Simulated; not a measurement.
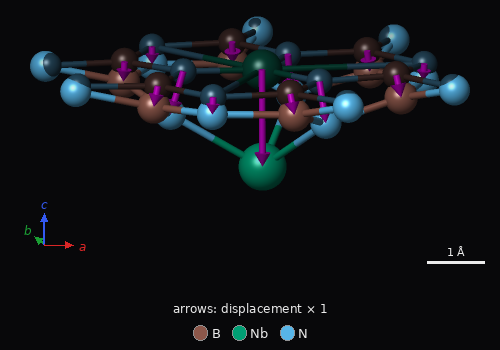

A relaxation of a slab of composition B$_{35}$NbN$_{36}$. The starting structure is drawn faded, the final one solid; purple arrows show the displacements, at their true length.

The picture is a ball-and-stick view of the atoms within 4.2 Å of the atom that moves most (axes of the cell of the calculation, outlined in the plane, without the vacuum (origin shifted)), seen slightly off an axis.

The calculation used an electronic-structure code, DFT, PBEsol, PAW, plane waves. Settings: plane-wave cutoff 420 eV; k-point mesh 1 × 1 × 1; no spin polarisation; atoms relaxed in a fixed cell; force threshold 0.03 eV/Å; at most 80 steps.

**Which element moves most?**

Niobium: up to 1.73 Å, against 0.80 Å for nitrogen.

**Describe the change and its energy.**

The energy falls by 20.169 eV per cell of the calculation in 16 geometry steps. Largest force component: 35 eV/Å at the start, 0.015 eV/Å at the end. The Nb atom moves most relative to the layer's centre: 1.73 Å along the normal (−c). By element the largest moves are Nb 1.73 Å, N 0.80 Å, B 0.42 Å. The cell doesn't change. Near-neighbour distances that change, for instance: N–Nb 1.426 → 1.938 Å, N–Nb 1.464 → 1.937 Å, B–Nb 2.461 → 2.915 Å, N–Nb 1.493 → 1.938 Å. Among the angles between lasting bonds that change: N–Nb–N 121.4° → 95.7°, N–Nb–N 119.3° → 95.8°, N–B–N 116.7° → 122.6°. The run took about 240 s of wall time on a shared GPU.
